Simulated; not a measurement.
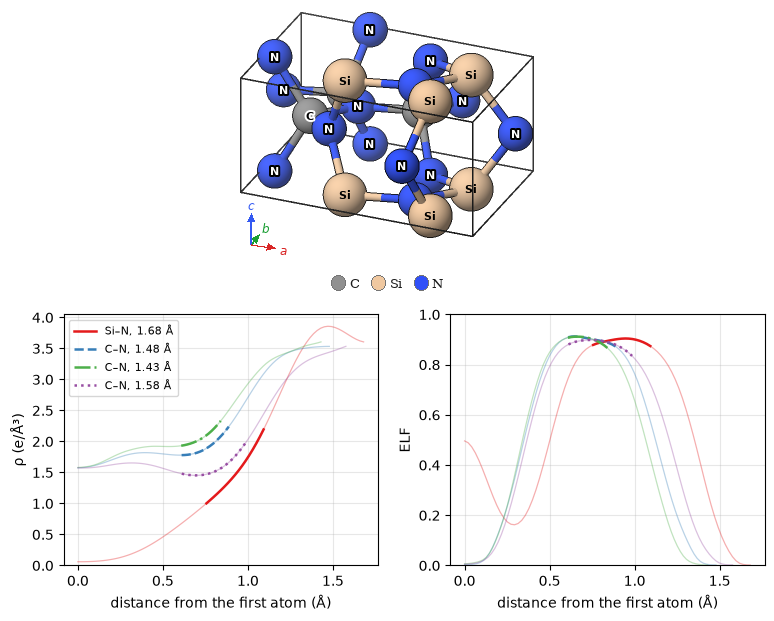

Figure. Si3C3N8. Valence charge density (pseudo) and ELF along straight lines between neighbouring atoms. Thin, pale parts lie inside the atomic spheres. The structure is drawn too.

Space group P-6; a cell that goes back to a database of computed crystals (as listed there, or changed since), not necessarily the ambient phase; started from the beta-nitride host prototype, which need not be the ambient phase; not relaxed (largest force 0.3 eV/Å); computed pressure about 6 GPa in this cell.

Level of theory: DFT, PBE, plane waves, PAW.

The density is the valence pseudo-density of a PAW calculation; it isn't the true density close to the nuclei.

```cif
data_structure
_symmetry_space_group_name_H-M 'P 1'
_symmetry_Int_Tables_number 1
_cell_length_a 7.0424
_cell_length_b 7.0424
_cell_length_c 2.6683
_cell_angle_alpha 90.000
_cell_angle_beta 90.000
_cell_angle_gamma 120.000
_cell_volume 114.61
loop_
_atom_site_label
_atom_site_type_symbol
_atom_site_fract_x
_atom_site_fract_y
_atom_site_fract_z
_atom_site_occupancy
C1 C 0.23669 0.81092 0.50000 1
Si1 Si 0.39059 0.22557 0.00000 1
Si2 Si 0.83499 0.60941 0.00000 1
C2 C 0.18908 0.42577 0.50000 1
C3 C 0.57423 0.76331 0.50000 1
Si3 Si 0.77443 0.16501 0.00000 1
N1 N 0.33333 0.66667 0.50000 1
N2 N 0.66667 0.33333 0.00000 1
N3 N 0.00234 0.69833 0.50000 1
N4 N 0.31036 0.94840 0.00000 1
N5 N 0.63804 0.68964 0.00000 1
N6 N 0.30167 0.30401 0.50000 1
N7 N 0.05160 0.36196 0.00000 1
N8 N 0.69599 0.99766 0.50000 1
```

What kind of bonding do the profiles show?

Si–N (1.68 Å): the density is about 1.2 e/Å³ at the midpoint; the ELF peaks at about 0.90 between the atoms: a polar covalent bond.
C–N (1.48 Å): ρ is about 1.9 e/Å³ halfway; the ELF peaks at about 0.90 between the atoms, as expected for a shared electron pair.
C–N (1.43 Å): the density is about 2 e/Å³ at the midpoint; the ELF peaks at about 0.90 between the atoms, as expected for a shared electron pair.
C–N (1.58 Å): ρ is about 1.5 e/Å³ halfway; the ELF peaks at about 0.90 between the atoms; localised, covalent bonding.

Cost: the PBE band structure behind this (14 atoms in its input) took 3.4 s of wall time on one NVIDIA H100 GPU, with 2 threads of AMD EPYC 7R13 (Zen 3). The machine was shared, so the time is rough. The program was a development build.
